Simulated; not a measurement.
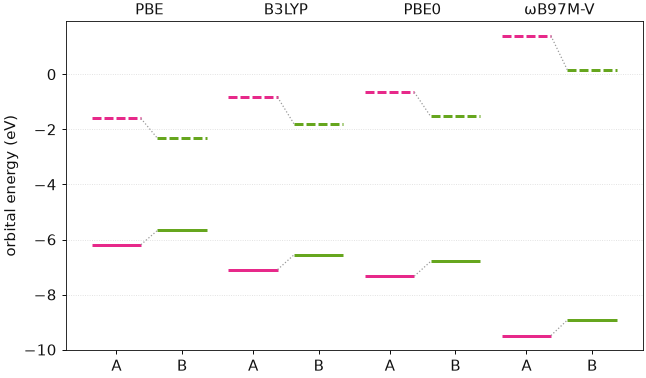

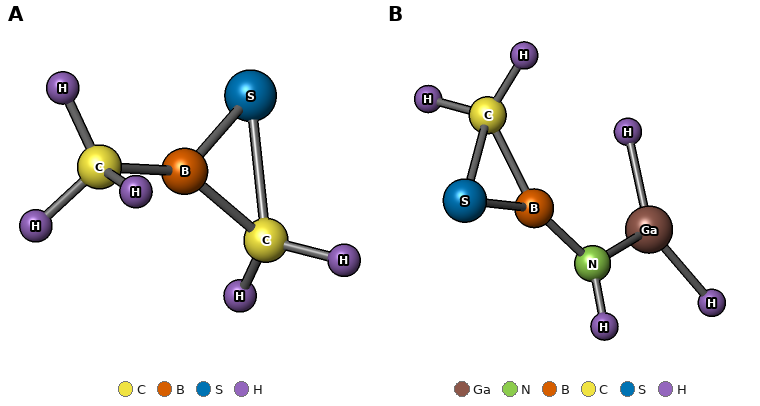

One change: A, C₂H₅BS (SMILES CB1CS1), becomes B, CH₅BGaNS (SMILES [GaH2][NH]B1CS1). CH₃ on B is replaced by GaNH₃ (bound through N). HOMO (solid) and LUMO (dashed) computed in def2-TZVPP at PBE0-D4/def2-TZVP geometries, both minima by their frequencies, gas phase. Empty levels above zero depend strongly on the basis.

Q: What does the change do to HOMO and LUMO?

A: PBE: the HOMO rises by 0.51 eV, the LUMO falls by 0.72 eV, and the separation goes from 4.58 to 3.35 eV. B3LYP: the HOMO rises by 0.54 eV, the LUMO falls by 0.97 eV, and the separation goes from 6.26 to 4.75 eV. PBE0: the HOMO rises by 0.54 eV, the LUMO falls by 0.88 eV, and the separation goes from 6.68 to 5.26 eV. ωB97M-V: the HOMO rises by 0.56 eV, the LUMO falls by 1.24 eV, and the separation goes from 10.88 to 9.08 eV.

Q: Do the functionals agree on the effect?

A: They agree on the direction for both levels; the HOMO shift lies between 0.51 and 0.56 eV and the LUMO shift between −1.24 and −0.72 eV, while the separations themselves differ by up to 6.3 eV between functionals.

Caveats: one conformer of each flexible molecule.
